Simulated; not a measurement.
```sh
dft run in.yaml --threads 2 --pin off --events-out ev --progress --plain --max-ram 4352MiB
```

```yaml
crystal:
  periodic: [false, false, false]
  atoms:
    - {symbol: B, position_ang: [-2.143679, 1.245459, 0.469796]}
    - {symbol: Si, position_ang: [-0.530921, 0.234425, -0.141419]}
    - {symbol: N, position_ang: [0.985823, -0.223150, -0.196337]}
    - {symbol: H, position_ang: [-3.122830, 0.898432, -0.172352]}
basis:
  gaussian: {orbitals: "def2-TZVPPD.json"}
total_charge: -1
hamiltonian: {xc: r2scan, dispersion: d4}
```

Describe the molecule in this file.

The species is BHNSi⁻. All atoms lie on one plane. Coordination: 1 B bent; 1 Si bent.

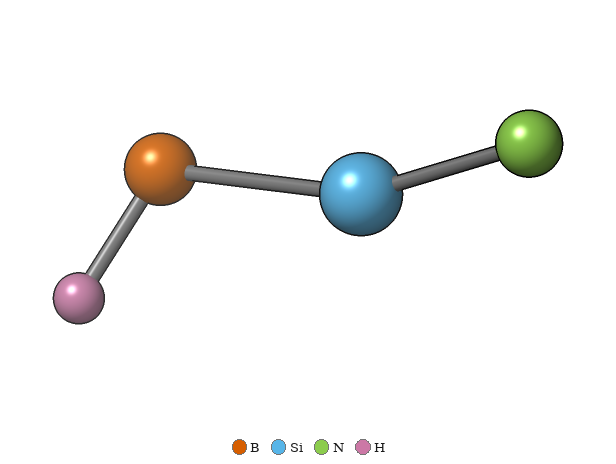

The r2SCAN-D4/def2-TZVPPD run behind this (4 atoms in its input) needed 1.9 s of wall time on 2 threads of Arm Neoverse V2. The host was shared, so the time is rough. The program was a development build.
